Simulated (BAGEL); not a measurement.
# CH3OS (SMILES [O]CS): ROHF/6-31G(d) (density fitting with qzvpp-jkfit, spherical functions)

Aim: the vertical doublet–quartet gap of CH3OS at ROHF/6-31G* (density fitting with qzvpp-jkfit, spherical functions), from 2 runs. 

The calculation is run with BAGEL 1.2.2.

## Step 1: The molecule

CH3OS: 6 atoms, total charge 0, spin state doublet. As SMILES, `[O]CS`. Geometry: relaxed at GFN2-xTB. This is one conformer, not always the lowest.

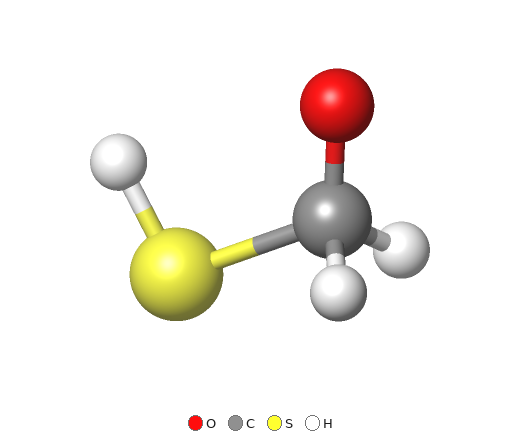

Viewed from a chosen angle; oxygen red, carbon grey, sulfur yellow, hydrogen white.

## Step 2: The energy at ROHF/6-31G(d) (density fitting with qzvpp-jkfit, spherical functions)

The input, hf.json:

```json
{ "bagel" : [

{
  "title" : "molecule",
  "basis" : "6-31gs.json",
  "df_basis" : "qzvpp-jkfit",
  "angstrom" : true,
  "geometry" : [
    { "atom" : "O", "xyz" : [       0.748080,       0.134510,      -1.200400 ] },
    { "atom" : "C", "xyz" : [       0.055100,      -0.435820,      -0.327570 ] },
    { "atom" : "S", "xyz" : [      -0.493620,       0.642700,       1.183040 ] },
    { "atom" : "H", "xyz" : [       0.529070,      -1.279790,       0.222880 ] },
    { "atom" : "H", "xyz" : [      -0.942020,      -0.818230,      -0.644280 ] },
    { "atom" : "H", "xyz" : [       0.103390,       1.756620,       0.766330 ] }
  ]
},

{
  "title" : "rohf",
  "nopen" : 1
},

{
  "title" : "print",
  "file" : "orbitals.molden",
  "orbitals" : true
}

]}
```

The basis set 6-31G* is read from a file made from the Basis Set Exchange's data (not shown).

Launch:

```console
$ BAGEL_NUM_THREADS=1 BAGEL hf.json > hf.out
```

What it wrote:

```text
* using 1 threads per process

  ===============================================================
  ===============================================================

  *** Geometry ***

  { "atom" : "O", "xyz" : [      1.413666,      0.254187,     -2.268427 ] },
  { "atom" : "C", "xyz" : [      0.104124,     -0.823580,     -0.619018 ] },
  { "atom" : "S", "xyz" : [     -0.932807,      1.214527,      2.235622 ] },
  { "atom" : "H", "xyz" : [      0.999797,     -2.418453,      0.421182 ] },
  { "atom" : "H", "xyz" : [     -1.780160,     -1.546231,     -1.217513 ] },
  { "atom" : "H", "xyz" : [      0.195379,      3.319531,      1.448154 ] },

  Number of auxiliary basis functions:      334

  Since a DF basis is specified, we compute 2- and 3-index integrals:
    o Being stored without compression. Storage requirement is 0.007 GB

  Number of basis functions:       52
  Number of electrons      :       33

    * METHOD: MOLECULE                             0.05

  *** Open-shell HF ***

  === Nuclear Repulsion ===
    98.2161775873

      * DIIS with orbital gradients will be used.

  === ROHF iteration (6-31gs.json) ===
      0       -511.58700610          0.06056152           0.02
      1       -511.51131796          0.07378222           0.02
      2       -511.49207648          0.07218215           0.02
      3       -511.83906594          0.00543022           0.02
      4       -511.84845288          0.00506974           0.02
      5       -511.85831645          0.00617934           0.02
      6       -511.84101086          0.00380181           0.02
      7       -511.82824621          0.00348406           0.02
      8       -511.82898156          0.00262456           0.02
      9       -511.82978096          0.00092294           0.02
     10       -511.82982726          0.00072300           0.02
     11       -511.82980081          0.00013226           0.02
     12       -511.82977667          0.00003657           0.02
     13       -511.82975592          0.00002027           0.02
     14       -511.82975439          0.00001676           0.02
     15       -511.82975495          0.00001543           0.02
     16       -511.82975576          0.00001487           0.02
     17       -511.82975644          0.00001597           0.02
     18       -511.82975420          0.00001067           0.02
     19       -511.82975507          0.00000855           0.02
     20       -511.82975305          0.00000800           0.02
     21       -511.82975504          0.00000656           0.02
     22       -511.82975510          0.00000648           0.02
     23       -511.82975576          0.00000348           0.02
     24       -511.82975572          0.00000198           0.02
     25       -511.82975495          0.00000153           0.02
     26       -511.82975520          0.00000176           0.02
     27       -511.82975460          0.00000121           0.02
     28       -511.82975502          0.00000064           0.02
     29       -511.82975498          0.00000054           0.02
     30       -511.82975508          0.00000010           0.02
     31       -511.82975501          0.00000006           0.02
     32       -511.82975499          0.00000003           0.02
     33       -511.82975500          0.00000004           0.02
     34       -511.82975499          0.00000001           0.02
     35       -511.82975499          0.00000001           0.02
     36       -511.82975499          0.00000001           0.02
    * SCF iteration converged.

    * S^2 (ROHF) is 0.7500

    * Permanent dipole moment:
           (    0.744701,     0.029235,    -1.250967) a.u.

    * METHOD: ROHF                                 0.64

    * METHOD: PRINT                                0.00

  ===============================================================
```

Wall time 0.86 s (1 thread of AMD EPYC 9R45 (Zen 5), shared host).

## Step 3: The quartet

The input, hf.json:

```json
{ "bagel": [

{
  "title": "molecule",
  "basis": "6-31gs.json",
  "df_basis": "qzvpp-jkfit",
  "angstrom": true,
  "geometry": [
    { "atom": "O", "xyz": [    0.748080,    0.134510,   -1.200400 ] },
    { "atom": "C", "xyz": [    0.055100,   -0.435820,   -0.327570 ] },
    { "atom": "S", "xyz": [   -0.493620,    0.642700,    1.183040 ] },
    { "atom": "H", "xyz": [    0.529070,   -1.279790,    0.222880 ] },
    { "atom": "H", "xyz": [   -0.942020,   -0.818230,   -0.644280 ] },
    { "atom": "H", "xyz": [    0.103390,    1.756620,    0.766330 ] }
  ]
},
{
  "title": "rohf",
  "nopen": 3
},
{
  "title": "print",
  "file": "orbitals.molden",
  "orbitals": true
}

]}
```

The basis set 6-31G* is read from a file made from the Basis Set Exchange's data (not shown).

Launch:

```console
$ BAGEL_NUM_THREADS=1 BAGEL hf.json > hf.out
```

What it wrote:

```text
* using 1 threads per process

  ===============================================================
  ===============================================================

  *** Geometry ***

  { "atom" : "O", "xyz" : [      1.413666,      0.254187,     -2.268427 ] },
  { "atom" : "C", "xyz" : [      0.104124,     -0.823580,     -0.619018 ] },
  { "atom" : "S", "xyz" : [     -0.932807,      1.214527,      2.235622 ] },
  { "atom" : "H", "xyz" : [      0.999797,     -2.418453,      0.421182 ] },
  { "atom" : "H", "xyz" : [     -1.780160,     -1.546231,     -1.217513 ] },
  { "atom" : "H", "xyz" : [      0.195379,      3.319531,      1.448154 ] },

  Number of auxiliary basis functions:      334

  Since a DF basis is specified, we compute 2- and 3-index integrals:
    o Being stored without compression. Storage requirement is 0.007 GB

  Number of basis functions:       52
  Number of electrons      :       33

    * METHOD: MOLECULE                             0.05

  *** Open-shell HF ***

  === Nuclear Repulsion ===
    98.2161775873

      * DIIS with orbital gradients will be used.

  === ROHF iteration (6-31gs.json) ===
      0       -511.44595991          0.05200134           0.01
      1       -511.40872307          0.06058951           0.01
      2       -511.40103747          0.06240883           0.01
      3       -511.66440520          0.00515857           0.01
      4       -511.67769694          0.00471272           0.01
      5       -511.68763654          0.00444219           0.01
      6       -511.70264403          0.00298318           0.01
      7       -511.70879469          0.00090127           0.01
      8       -511.70990495          0.00037689           0.01
      9       -511.71017428          0.00020395           0.01
     10       -511.71014779          0.00018301           0.01
     11       -511.71023481          0.00010964           0.01
     12       -511.71024339          0.00006915           0.01
     13       -511.71025676          0.00003574           0.01
     14       -511.71025772          0.00002223           0.01
     15       -511.71025732          0.00001271           0.01
     16       -511.71025690          0.00000670           0.01
     17       -511.71025683          0.00000392           0.01
     18       -511.71025731          0.00000162           0.01
     19       -511.71025754          0.00000107           0.01
     20       -511.71025757          0.00000084           0.01
     21       -511.71025754          0.00000077           0.01
     22       -511.71025752          0.00000076           0.01
     23       -511.71025750          0.00000076           0.01
     24       -511.71025749          0.00000076           0.01
     25       -511.71025749          0.00000076           0.01
     26       -511.71025749          0.00000076           0.01
     27       -511.71025750          0.00000076           0.01
     28       -511.71025750          0.00000076           0.01
     29       -511.71025748          0.00000076           0.01
     30       -511.71025749          0.00000075           0.01
     31       -511.71025749          0.00000074           0.01
     32       -511.71025750          0.00000073           0.01
     33       -511.71025750          0.00000069           0.01
     34       -511.71025750          0.00000065           0.01
     35       -511.71025750          0.00000055           0.01
     36       -511.71025749          0.00000044           0.01
     37       -511.71025747          0.00000037           0.01
     38       -511.71025747          0.00000029           0.01
     39       -511.71025747          0.00000017           0.01
     40       -511.71025748          0.00000012           0.01
     41       -511.71025748          0.00000006           0.01
     42       -511.71025748          0.00000004           0.01
     43       -511.71025748          0.00000003           0.01
     44       -511.71025748          0.00000002           0.01
     45       -511.71025748          0.00000001           0.01
     46       -511.71025748          0.00000001           0.01
    * SCF iteration converged.

    * S^2 (ROHF) is 3.7500

    * Permanent dipole moment:
           (    0.163522,    -0.028741,    -0.293996) a.u.

    * METHOD: ROHF                                 0.68

    * METHOD: PRINT                                0.00

  ===============================================================
```

It took 0.9 s on 1 thread of AMD EPYC 9R45 (Zen 5), shared host.

## Step 4: Results

Level: ROHF/6-31G* (density fitting with qzvpp-jkfit, spherical functions).

| quantity | value |
| --- | --- |
| doublet: total energy | -511.82975 Eh |
| doublet: dipole moment | 3.70 D |
| doublet: ⟨S²⟩ | 0.750 |
| quartet: total energy | -511.71026 Eh |
| quartet: dipole moment | 0.86 D |
| quartet: ⟨S²⟩ | 3.750 |
| vertical energy of the quartet above the doublet | 3.252 eV |

In words: At this shape the quartet lies 3.25 eV (75 kcal/mol) above the doublet.
